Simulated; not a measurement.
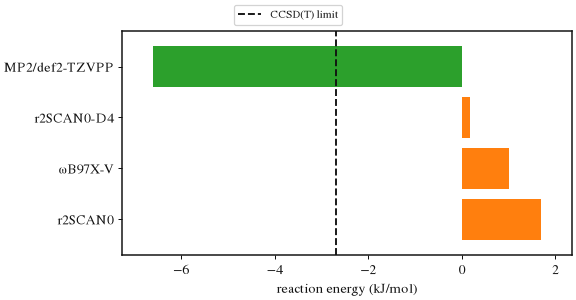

Electronic reaction energy of CH₄BClO (OBCCl) + SiH₄S ([SiH3]S) → CH₇BOSSi (OBCS[SiH3]) + HCl (Cl) (SMILES in brackets) at several levels (functionals in def2-TZVPP unless a basis is named), isolated molecules at PBE0-D4 triple-zeta geometries, minima by their frequencies, no zero-point or thermal terms. The line is frozen-core CCSD(T) at the basis limit (MP2 extrapolated from triple and quadruple zeta, plus CCSD(T) less MP2 in a smaller set). No dispersion term is added to r2SCAN0. The distance of MP2/def2-TZVPP to the limit includes basis error.

What do zero-point energy and temperature add?

Zero-point change −3.7 kJ/mol; at 298.15 K and 1 bar the CCSD(T) limit plus thermal terms gives an enthalpy of reaction of −2.8 and a free energy of −1.6 kJ/mol (harmonic PBE0-D4 modes, ideal gas).

Give the values.

```tsv
level	kJ/mol	less CCSD(T) limit
MP2/def2-TZVPP	−6.6	−3.9
r2SCAN0-D4	0.2	2.9
ωB97X-V	1.0	3.7
r2SCAN0	1.7	4.4
CCSD(T) limit	−2.7	0.0
```

Note: one conformer of each flexible molecule.
